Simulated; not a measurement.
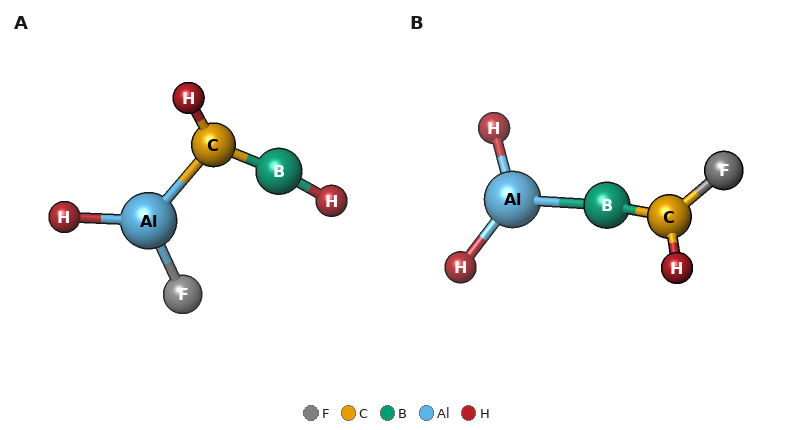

2 stationary structures of one formula. Geometries: PBE0-D4/def2-TZVP. Electronic energies: PBE0-D4/def2-TZVPP, without zero-point energy. No frequency run is at hand to confirm each as a minimum. Each is one conformer, not always the lowest.

Question: Which structure is the most stable?

Answer: A is lowest (Cs); B lies 88.1 kcal/mol above it (Cs).

Give E(B) − E(A) in kcal/mol at these levels too: PBE-D4/def2-TZVPP; PBE0-D4/def2-TZVPP; r2SCAN-D4/def2-TZVPP; B3LYP-D4/def2-TZVPP; RHF-CCSD(T) (frozen core)/def2-TZVPP; ωB97M-V/def2-TZVPP.

| level | E(B) − E(A) (kcal/mol) |
| --- | --- |
| PBE-D4/def2-TZVPP | +85.7 |
| PBE0-D4/def2-TZVPP | +88.1 |
| r2SCAN-D4/def2-TZVPP | +91.3 |
| B3LYP-D4/def2-TZVPP | +89.1 |
| RHF-CCSD(T) (frozen core)/def2-TZVPP | +91.4 |
| ωB97M-V/def2-TZVPP | +92.1 |

Time and hardware: 12 timed runs behind this (inputs of 7 atoms) took 1.4 to 27 s of wall time each (median 2.4 s), on 2 threads of Arm Neoverse V2. The hosts were shared with other jobs. The program was a development build.
